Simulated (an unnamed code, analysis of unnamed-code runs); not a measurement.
**Reproducing a measured charge-transition level: interstitial Mn in Si**

Aim: the charge-transition level of interstitial Mn in Si, to be set beside the measurement. Set-up: PBE, 64-site cell, measured lattice, 420 eV, k: the single point 1/4 1/4 1/4 then 2x2x2 shifted 0.5 0.5 0.5. The model is a cell of 64 host atoms with 1 Mn put in. The level is the Fermi energy at which two charge states have equal formation energy, after a correction for the images of the charge. The measured lattice removes the functional's error in the volume.

What was measured. (+1/0) level below the conduction-band bottom: 0.42 eV, by DLTS (quoted in “Electronic structure of transition-atom impurities in semiconductors: Substitutional 3d impurities in silicon”, 1983, A. Zunger and U. Lindefelt, quoting earlier work (1981)). The runs below try to reproduce this.

Main program and level: unnamed code; plane-wave PAW DFT, PBE; relaxation of all atoms of a defect supercell.

### 1. The starting structure

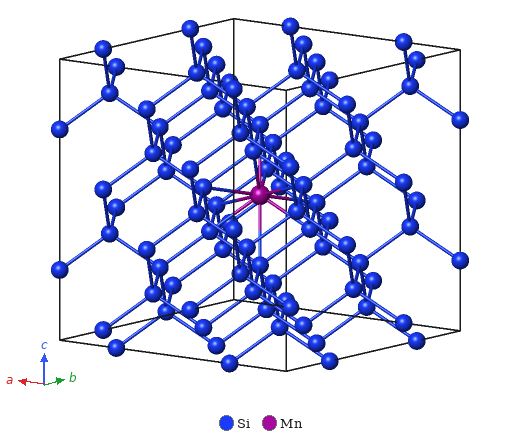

Start, viewed from a free direction; silicon blue, manganese purple. Some periodic images of atoms are drawn too.

The cell holds 65 atoms: 64 Si and 1 Mn. Cell: a = 10.862 Å, b = 10.862 Å, c = 10.862 Å, α = 90.0°, β = 90.0°, γ = 90.0°. It derives from Si (space group Fd-3m). Nearest the centre at fractional (0.625, 0.625, 0.125): Mn65 at 0.00 Å, Si49 at 2.35 Å, Si51 at 2.35 Å, Si50 at 2.35 Å, Si52 at 2.35 Å, Si23 at 2.72 Å, Si38 at 2.72 Å, Si61 at 2.72 Å. The cell carries charge +1.

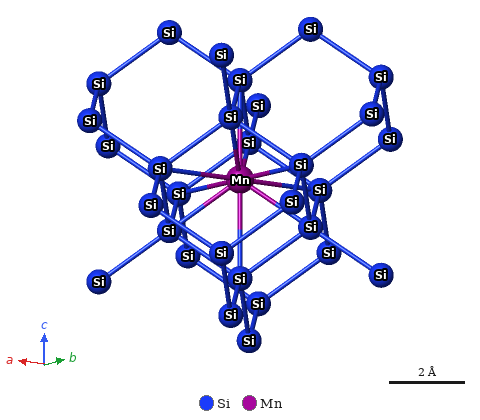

The atoms within 5 Å of the centre.

The host's primitive cell comes from a first run (plane-wave PAW DFT, PBE; relaxation of the host's atoms at the measured cell): vectors of 3.840, 3.840 and 3.840 Å. That is 20.02 Å³ an atom. The supercell is built on it.

### 2. Relaxation, charge +1

Every later number rests on the structure around the defect, so the atoms are relaxed at the host's lattice first.

relax0/input.yaml reads:

```yaml
relax:
  f_tol: 0.02
  max_steps: 80
  random_displacement: { amplitude: 0.02, seed: 712 }
crystal:
  lattice:
    - [10.86192, 0.0, 0.0]
    - [0.0, 10.86192, 0.0]
    - [0.0, 0.0, 10.86192]
  atoms:
    - { symbol: Si, position: [0.0, 0.0, 0.25] }
    - { symbol: Si, position: [0.0, 0.25, 0.0] }
    - { symbol: Si, position: [0.25, 0.0, 0.0] }
    - { symbol: Si, position: [0.25, 0.25, 0.25] }
    - { symbol: Si, position: [0.125, 0.125, 0.375] }
    - { symbol: Si, position: [0.125, 0.375, 0.125] }
    - { symbol: Si, position: [0.375, 0.125, 0.125] }
    - { symbol: Si, position: [0.375, 0.375, 0.375] }
    - { symbol: Si, position: [0.0, 0.0, 0.75] }
    - { symbol: Si, position: [0.0, 0.25, 0.5] }
    - { symbol: Si, position: [0.25, 0.0, 0.5] }
    - { symbol: Si, position: [0.25, 0.25, 0.75] }
    - { symbol: Si, position: [0.125, 0.125, 0.875] }
    - { symbol: Si, position: [0.125, 0.375, 0.625] }
    - { symbol: Si, position: [0.375, 0.125, 0.625] }
    - { symbol: Si, position: [0.375, 0.375, 0.875] }
    - { symbol: Si, position: [0.0, 0.5, 0.25] }
    - { symbol: Si, position: [0.0, 0.75, 0.0] }
    - { symbol: Si, position: [0.25, 0.5, 0.0] }
    - { symbol: Si, position: [0.25, 0.75, 0.25] }
    - { symbol: Si, position: [0.125, 0.625, 0.375] }
    - { symbol: Si, position: [0.125, 0.875, 0.125] }
    - { symbol: Si, position: [0.375, 0.625, 0.125] }
    - { symbol: Si, position: [0.375, 0.875, 0.375] }
    - { symbol: Si, position: [0.0, 0.5, 0.75] }
    - { symbol: Si, position: [0.0, 0.75, 0.5] }
    - { symbol: Si, position: [0.25, 0.5, 0.5] }
    - { symbol: Si, position: [0.25, 0.75, 0.75] }
    - { symbol: Si, position: [0.125, 0.625, 0.875] }
    - { symbol: Si, position: [0.125, 0.875, 0.625] }
    - { symbol: Si, position: [0.375, 0.625, 0.625] }
    - { symbol: Si, position: [0.375, 0.875, 0.875] }
    - { symbol: Si, position: [0.5, 0.0, 0.25] }
    - { symbol: Si, position: [0.5, 0.25, 0.0] }
    - { symbol: Si, position: [0.75, 0.0, 0.0] }
    - { symbol: Si, position: [0.75, 0.25, 0.25] }
    - { symbol: Si, position: [0.625, 0.125, 0.375] }
    - { symbol: Si, position: [0.625, 0.375, 0.125] }
    - { symbol: Si, position: [0.875, 0.125, 0.125] }
    - { symbol: Si, position: [0.875, 0.375, 0.375] }
    - { symbol: Si, position: [0.5, 0.0, 0.75] }
    - { symbol: Si, position: [0.5, 0.25, 0.5] }
    - { symbol: Si, position: [0.75, 0.0, 0.5] }
    - { symbol: Si, position: [0.75, 0.25, 0.75] }
    - { symbol: Si, position: [0.625, 0.125, 0.875] }
    - { symbol: Si, position: [0.625, 0.375, 0.625] }
    - { symbol: Si, position: [0.875, 0.125, 0.625] }
    - { symbol: Si, position: [0.875, 0.375, 0.875] }
    - { symbol: Si, position: [0.5, 0.5, 0.25] }
    - { symbol: Si, position: [0.5, 0.75, 0.0] }
    - { symbol: Si, position: [0.75, 0.5, 0.0] }
    - { symbol: Si, position: [0.75, 0.75, 0.25] }
    - { symbol: Si, position: [0.625, 0.625, 0.375] }
    - { symbol: Si, position: [0.625, 0.875, 0.125] }
    - { symbol: Si, position: [0.875, 0.625, 0.125] }
    - { symbol: Si, position: [0.875, 0.875, 0.375] }
    - { symbol: Si, position: [0.5, 0.5, 0.75] }
    - { symbol: Si, position: [0.5, 0.75, 0.5] }
    - { symbol: Si, position: [0.75, 0.5, 0.5] }
    - { symbol: Si, position: [0.75, 0.75, 0.75] }
    - { symbol: Si, position: [0.625, 0.625, 0.875] }
    - { symbol: Si, position: [0.625, 0.875, 0.625] }
    - { symbol: Si, position: [0.875, 0.625, 0.625] }
    - { symbol: Si, position: [0.875, 0.875, 0.875] }
    - { symbol: Mn, position: [0.625, 0.625, 0.125], spin: 4.0 }
  host:
    repeats: [2, 2, 2]
    atoms:
      - { symbol: Si, position: [0.0, 0.0, 0.5] }
      - { symbol: Si, position: [0.0, 0.5, 0.0] }
      # ... 6 more atoms of the perfect host
total_charge: 1
basis:
  ecutwfc: 420
  xc_grid: 2
hamiltonian:
  xc: pbe
kpoints:
  mp_grid: { grid: [1, 1, 1], shift: [0.25, 0.25, 0.25] }
magnetization:
  spin_polarized: true
  initial_magnetization: 4
  spin_locking: { lock_magnetization: hard }
scf:
  occupations: { method: fermi_dirac, width: 0.01 }
  max_iter: 120
output:
  forces: true
  charged_corrections:
    epsilon: 12.9
    static_epsilon: 12.9
    defect_position: [0.625, 0.625, 0.125]
checkpoint:
  write: "../relax0.run"
  compress: false
  write_wavefunctions: true
  write_every: 100000
```

The run is started by

```
$ dft run input.yaml --threads 2 --pin off --max-ram 4710MiB --backend cpu --events-out ev --progress --plain --runs-dir out
```

Numbers of over 12 decimals in the logs are rounded to 6 here.

The log of the run:

```text
[... repeated set-up lines and file paths are left out, and long positions are rounded to six places ...]
Engine: dft, aarch64-unknown-linux-gnu
Pseudopotentials: kind: paw
Pseudopotential: Si, paw, valence charge 4, recommended cutoff 420 eV (normal), Si.paw
Pseudopotential: Mn, paw, valence charge 15, recommended cutoff 420 eV (normal), Mn.paw
Functional definition: PBE
  parameter kappa = 0.804
  parameter beta = 0.066725
  exchange = pbe_x(kappa = kappa, mu = beta*pi^2/3)
  correlation = pbe_c(beta = beta)
Crystal: 65 atoms, lattice volume = 1281.504 Å³
Basis set: ecut = 420 eV, 25173 PW (Γ), exchange–correlation on 150×150×150 points (8 copies of the dense FFT grid, shifted against one another)
Bands: 202, of which v1, the nominal top of the filled ones, is band 135 counted from 1 (134 counted from 0)
Symmetry: 1 space group operations
k-points: 1
Non-local potential: Si, projectors of the file, l = 0: 2, l = 1: 2, l = 2: 2
Non-local potential: Mn, projectors of the file, l = 0: 3, l = 1: 2, l = 2: 3, l = 3: 1
PAW form: soft (Blöchl's): semilocal exchange-correlation on the pseudo side does not see the compensation charge
PAW one-centre angular grid: Si, 110 points (default); XC on 64 Gauss nodes
PAW one-centre angular grid: Mn, 590 points (default); XC on 64 Gauss nodes
Initial density: superposition of atomic densities (chi_scale 0.1, normalization cell)
Starting moments: Σ|m| = 4 μB on 1 of 65 sites
Initial wavefunctions: pseudopotential atomic-orbital guess
Functional: x = pbe(κ = 0.804, μ = 0.219515), c = pbe(β = 0.066725)
SCF iter   1: F=—  HF=-44598.903586 eV  |F-HF|=—  |Δ(HF+E_count)|=         —  Δρ=2.37e-2 (↑2.31e-2 ↓2.37e-2)  dr2=2.71e1  dr2_m=1.16e-1  M=4.000 μB ∫|m|=4.521 μB  β_m=0.30  ethr=3.10e-3  ⟨swp⟩=6.0  Hψ=1839  notcnv=0  defer=75
preconditioner: auto → Resta (q_TF=auto, 2.105 Å⁻¹)  ε∞=5.4  [insulator: Δε(μ)=0.105 eV  Ē_g=7.964 eV  σ=0.010 eV  W_gap=0.99  n_scr=202 (ndim 8)  ℏωp=16.8 eV  f_vac=0.000  D(μ)=1.30/eV (n_scr^D=0)  ε∞_Penn≈5.4]
spin=Collinear: Resta preconditioning applied to the charge; magnetization (m = ρ↑ − ρ↓) channel mixes plain (no charge-response kernel on spin).
SCF iter   2: F=—  HF=-44597.296228 eV  |F-HF|=—  |Δ(HF+E_count)|=    1.61e0  Δρ=1.78e-2 (↑1.74e-2 ↓1.78e-2)  dr2=1.51e1  dr2_m=1.34e-1  M=4.000 μB ∫|m|=4.536 μB  β_m=0.65  ethr=3.10e-3  ⟨swp⟩=2.5  Hψ=483  notcnv=0  defer=118
SCF iter   3: F=—  HF=-44595.303484 eV  |F-HF|=—  |Δ(HF+E_count)|=    1.99e0  Δρ=7.54e-3 (↑6.04e-3 ↓7.54e-3)  dr2=2.68e0  dr2_m=1.49e-2  M=4.000 μB ∫|m|=4.539 μB  β_m=0.54  ethr=3.10e-3  ⟨swp⟩=3.0  Hψ=687  notcnv=0  defer=120
SCF iter   4: F=—  HF=-44595.115347 eV  |F-HF|=—  |Δ(HF+E_count)|=   1.88e-1  Δρ=3.78e-3 (↑3.78e-3 ↓1.86e-3)  dr2=1.17e-1  dr2_m=6.45e-2  M=4.000 μB ∫|m|=4.570 μB  β_m=0.77  ethr=9.93e-4  ⟨swp⟩=3.5  Hψ=739  notcnv=0  defer=120
SCF iter   5: F=—  HF=-44595.216162 eV  |F-HF|=—  |Δ(HF+E_count)|=         —  Δρ=1.67e-3 (↑1.67e-3 ↓9.02e-4)  dr2=2.12e-2  dr2_m=1.77e-2  M=4.000 μB ∫|m|=4.518 μB  β_m=0.77  ethr=4.35e-5  ⟨swp⟩=3.0  Hψ=729  notcnv=0  defer=119
SCF iter   6: F=—  HF=-44595.223216 eV  |F-HF|=—  |Δ(HF+E_count)|=   7.05e-3  Δρ=5.22e-4 (↑5.22e-4 ↓1.20e-4)  dr2=4.57e-3  dr2_m=7.93e-4  M=4.000 μB ∫|m|=4.506 μB  β_m=0.85  ethr=7.84e-6  ⟨swp⟩=2.5  Hψ=631  notcnv=0  defer=119
SCF iter   7: F=—  HF=-44595.223544 eV  |F-HF|=—  |Δ(HF+E_count)|=   3.28e-4  Δρ=6.81e-5 (↑2.83e-5 ↓6.81e-5)  dr2=8.15e-5  dr2_m=1.47e-5  M=4.000 μB ∫|m|=4.497 μB  β_m=0.93  ethr=1.69e-6  ⟨swp⟩=2.0  Hψ=688  notcnv=0  defer=119
SCF iter   8: F=—  HF=-44595.223623 eV  |F-HF|=—  |Δ(HF+E_count)|=   7.84e-5  Δρ=3.23e-5 (↑2.20e-5 ↓3.23e-5)  dr2=4.33e-5  dr2_m=7.51e-7  M=4.000 μB ∫|m|=4.494 μB  β_m=0.89  ethr=3.02e-8  ⟨swp⟩=2.0  Hψ=670  notcnv=0  defer=119
SCF iter   9: F=—  HF=-44595.223620 eV  |F-HF|=—  |Δ(HF+E_count)|=   2.43e-6  Δρ=3.07e-6 (↑3.07e-6 ↓2.94e-6)  dr2=5.50e-7  dr2_m=5.77e-8  M=4.000 μB ∫|m|=4.493 μB  β_m=0.91  ethr=1.60e-8  ⟨swp⟩=2.0  Hψ=674  notcnv=0  defer=119
SCF iter  10: F=-44595.223617 eV  HF=-44595.223621 eV  |F-HF|=3.50e-6  |Δ(HF+E_count)|=   5.12e-7  Δρ=7.44e-6 (↑7.32e-6 ↓7.44e-6)  dr2=3.77e-6  dr2_m=1.01e-8  M=4.000 μB ∫|m|=4.493 μB  ethr=2.04e-10  ⟨swp⟩=1.0  Hψ=1086  notcnv=0
SCF 1 converged in 10 iterations: F = -44595.223617 eV  dr2 = 3.77e-6
  greatest PAW one-centre occupation: 1.002 electrons in one spin orbital (limit 2), on the Mn atom at site 64 (counted from 0), in its partial waves of l = 1
relax step   1: F+E_penalty+E_count = -44595.22361725 eV  Δ(F+E_penalty+E_count) = +0.000e0 eV  max|allowed force component| = 9.061e-1 eV/Å  Δτ_max = 0.0000 Å  (10 SCF iters, dr2 threshold 1.00e-5 eV, accepted)
[... the SCF cycles and remarks between the steps are left out from here to the last step ...]
relax step   2: F+E_penalty+E_count = -44595.58098129 eV  Δ(F+E_penalty+E_count) = -3.574e-1 eV  max|allowed force component| = 3.456e-1 eV/Å  Δτ_max = 0.0669 Å  (8 SCF iters, dr2 threshold 5.13e-5 eV, accepted)
relax step   3: F+E_penalty+E_count = -44595.55103946 eV  Δ(F+E_penalty+E_count) = +2.994e-2 eV  max|allowed force component| = 4.085e-1 eV/Å  Δτ_max = 0.1024 Å  (8 SCF iters, dr2 threshold 7.47e-6 eV, rejected (line search))
relax step   4: F+E_penalty+E_count = -44595.61910664 eV  Δ(F+E_penalty+E_count) = -3.813e-2 eV  max|allowed force component| = 3.684e-2 eV/Å  Δτ_max = 0.0428 Å  (9 SCF iters, accepted)
relax step   5: F+E_penalty+E_count = -44595.61952544 eV  Δ(F+E_penalty+E_count) = -4.188e-4 eV  max|allowed force component| = 2.278e-2 eV/Å  Δτ_max = 0.0042 Å  (7 SCF iters, accepted)
SCF iter   1: F=—  HF=-44595.620576 eV  |F-HF|=—  |Δ(HF+E_count)|=         —  Δρ=1.31e-4 (↑8.32e-5 ↓1.31e-4)  dr2=1.24e-4  dr2_m=1.12e-4  M=4.000 μB ∫|m|=4.555 μB  β_m=0.65  ethr=2.62e-7  ⟨swp⟩=6.0  Hψ=1127  notcnv=0  defer=120
SCF iter   2: F=—  HF=-44595.619625 eV  |F-HF|=—  |Δ(HF+E_count)|=   9.51e-4  Δρ=4.52e-5 (↑3.40e-5 ↓4.52e-5)  dr2=1.09e-5  dr2_m=1.51e-5  M=4.000 μB ∫|m|=4.555 μB  β_m=0.63  ethr=4.61e-8  ⟨swp⟩=2.0  Hψ=736  notcnv=0  defer=120
SCF iter   3: F=—  HF=-44595.619638 eV  |F-HF|=—  |Δ(HF+E_count)|=   1.30e-5  Δρ=1.00e-5 (↑1.00e-5 ↓6.60e-6)  dr2=7.96e-7  dr2_m=5.41e-7  M=4.000 μB ∫|m|=4.555 μB  β_m=0.70  ethr=4.04e-9  ⟨swp⟩=2.0  Hψ=674  notcnv=0  defer=120
SCF iter   4: F=—  HF=-44595.619638 eV  |F-HF|=—  |Δ(HF+E_count)|=   1.80e-7  Δρ=4.90e-6 (↑4.90e-6 ↓3.12e-6)  dr2=5.35e-7  dr2_m=4.14e-8  M=4.000 μB ∫|m|=4.555 μB  β_m=0.62  ethr=2.95e-10  ⟨swp⟩=2.5  Hψ=675  notcnv=0  defer=120
SCF iter   5: F=—  HF=-44595.619638 eV  |F-HF|=—  |Δ(HF+E_count)|=   4.85e-9  Δρ=1.70e-6 (↑1.70e-6 ↓1.64e-6)  dr2=2.56e-8  dr2_m=2.41e-8  M=4.000 μB ∫|m|=4.555 μB  β_m=0.81  ethr=1.98e-10  ⟨swp⟩=3.0  Hψ=676  notcnv=0  defer=120
SCF iter   6: F=-44595.619638 eV  HF=-44595.619638 eV  |F-HF|=1.67e-9  |Δ(HF+E_count)|=   1.70e-8  Δρ=7.42e-7 (↑3.87e-7 ↓7.42e-7)  dr2=6.23e-9  dr2_m=2.80e-9  M=4.000 μB ∫|m|=4.555 μB  ethr=9.48e-12  ⟨swp⟩=2.0  Hψ=1356  notcnv=0
SCF 6 converged in 6 iterations: F = -44595.619638 eV  dr2 = 6.23e-9
relax step   6: F+E_penalty+E_count = -44595.61963805 eV  Δ(F+E_penalty+E_count) = -1.126e-4 eV  max|allowed force component| = 7.663e-3 eV/Å  Δτ_max = 0.0040 Å  (6 SCF iters, accepted)
NSCF: frozen V_eff on 1 k-points
the band table was solved once a step of the walk had ended and its energy, with any forces and stress, was formed, with the checks that follow a solve (2012 applications of the Hamiltonian). They found nothing against the state; [...]
SCF converged after 6 iterations
Stability checked in part: among states of this total moment the steps that led to this state did not find it unstable. No probe was made; neither looks for a lower state of another moment (fixed_total_moment; see scf.lower_state_search)
Magnetization: 4.0000 μB (137.0000 up, 133.0000 down)
Absolute magnetization: 4.5600 μB (∫|ρ↑−ρ↓|, with the PAW one-centre terms)
Spin contamination: 0.1525 ħ² per cell (⟨S²⟩ above its minimum at these occupations)
Per-site moments (μB) at R_I (Å): [(0.0030105, 0.968564), (0.00716374, 0.968245), (0.00716033, 0.968257), [... 62 left out ...]
Free energy (F): -44595.619638 eV
Harris-Foulkes:  -44595.619638 eV  (|F-HF|=1.67e-9)
Internal energy: -44595.619638 eV  (E = F + TS)
E sigma→0 (E₀):  -44595.619638 eV
Entropy (-TS):   -0.000000 eV (-0.000 meV/atom)
Fermi energy:    6.675704 (↑ 6.726253, ↓ 6.675704) eV
--- Per-component energies (eV) ---
  E_band       = -23.548815
  E_kinetic    = 2888.506996
  E_local      = -5835.985561  (includes V_loc(G=0)·N_el)
  E_nonlocal   = 1907.522301
  E_hartree    = 2306.237973
  E_xc         = -3640.225283
  E_vxc        = -3130.188408  (∫ρ·V_xc dr)
  E_paw        = -34123.757212  (= ΣΔE_a)
  E_vpaw       = -465.882610  (= ΣTr[D̂ρ^β])
  E_aug_tail   = 0.000375  (compensation charges beyond the density's cutoff)
  E_ewald      = -8097.919227
  E_smearing   = -0.000000  (= −TS)
  E_closure    = -0.000000  (closes the sum)
  E_deformation_potential = 12.831509  (in the stress; not in F)
  Σ components = -44595.619638   (vs F -44595.619638, Δ=0.00e0)
--- Forces (eV/Å), atoms counted from 1 ---
  atom   1  Si    -0.00043155    -0.00028420    -0.00001160
  atom   2  Si    -0.00073878     0.00065260    -0.00047626
  [... 20 atoms left out ...]
  atom  23  Si     0.00292866     0.00079132     0.00054645
  [... 25 atoms left out ...]
  atom  49  Si     0.00100730    -0.00261789    -0.00289369
  atom  50  Si    -0.00138614    -0.00152550    -0.00194657
  atom  51  Si    -0.00352814    -0.00210461     0.00043877
  atom  52  Si    -0.00134932    -0.00297180    -0.00082231
  atom  53  Si    -0.00103956    -0.00033317     0.00003507
  atom  54  Si    -0.00117104     0.00092831    -0.00086254
  atom  55  Si    -0.00124591    -0.00093729    -0.00098656
  [... 5 atoms left out ...]
  atom  61  Si     0.00170114     0.00025325     0.00213900
  [... 3 atoms left out ...]
  atom  65  Mn     0.00302992     0.00766279     0.00472060
  max |Σ_I F_I| component: 1.14e-5 eV/Å
--- Charged-cell corrections in eV (Makov–Payne, q = +1.000 e, ε = 12.900) ---
  F (periodic)     = -44595.619638  (uncorrected; the corrections below are reported, never added to it)
  E_corr1          = +0.145791  (monopole, q²α_M/2εL)
  F Makov-Payne    = -44595.473847  (F + E_corr1; no measured alignment; for a localised charge, not one spread in a band: unchecked)
  no potential alignment in this run, which stands beside a crystal: run the host's input off dft write-host-input, and read the two finished runs by dft place-levels (neither reads a slab, a wire or a sheet, whose cell leaves a vacuum)
--- Band table (eV) ---
  k-point 0 ↑: bands = ["-73.8280", "-42.7935", "-42.7927", "-42.2887", [... 194 left out ...] "10.5139", "10.5244", "10.6899", "10.6920"]
  k-point 0 ↓: bands = ["-70.6534", "-39.5618", "-39.5615", "-39.4252", [... 194 left out ...] "10.5765", "10.5766", "10.7098", "10.7186"]
--- Relaxed structure (6 steps of the walk, 5 accepted, 0 SCFs on fresh bases) ---
  F+E_penalty+E_count = -44595.61963805 eV   max|allowed force component| = 7.663e-3 eV/Å
  atoms:
    - { symbol: Si, position: [0.000266, 0.000146, 0.249484] }
    - { symbol: Si, position: [0.000810, 0.249363, 0.000771] }
    [... 20 atoms left out ...]
    - { symbol: Si, position: [0.376393, 0.624580, 0.124741] }
    [... 25 atoms left out ...]
    - { symbol: Si, position: [0.496319, 0.496270, 0.257640] }
    - { symbol: Si, position: [0.496380, 0.757428, -0.003583] }
    - { symbol: Si, position: [0.757666, 0.496262, -0.003659] }
    - { symbol: Si, position: [0.751547, 0.751384, 0.251494] }
    - { symbol: Si, position: [0.624699, 0.624553, 0.378721] }
    - { symbol: Si, position: [0.624703, 0.878575, 0.124686] }
    - { symbol: Si, position: [0.878791, 0.624555, 0.124678] }
    [... 5 atoms left out ...]
    - { symbol: Si, position: [0.624728, 0.624589, 0.876433] }
    [... 3 atoms left out ...]
    - { symbol: Mn, position: [0.624169, 0.623884, 0.124128] }
```

It took 6.4 min on 2 threads of Arm Neoverse V1, shared host; peak memory 2.8 GiB; 13 min of CPU time.

(Continued in part 2 of 2.)

[Logs are printed without paths, hosts, clocks, repeated set-up lines and the standing remarks that a program may print on its own settings, such as how far it seeks lower states.]

[Hosts, paths, dates, database ids (printed as entryN), source tags and the programs' standing remarks are cut or masked in the printed files.]

[For some hosts the program warned that the k-mesh of the response run may be too coarse for force constants and the static dielectric constant; such warnings are not shown here.]
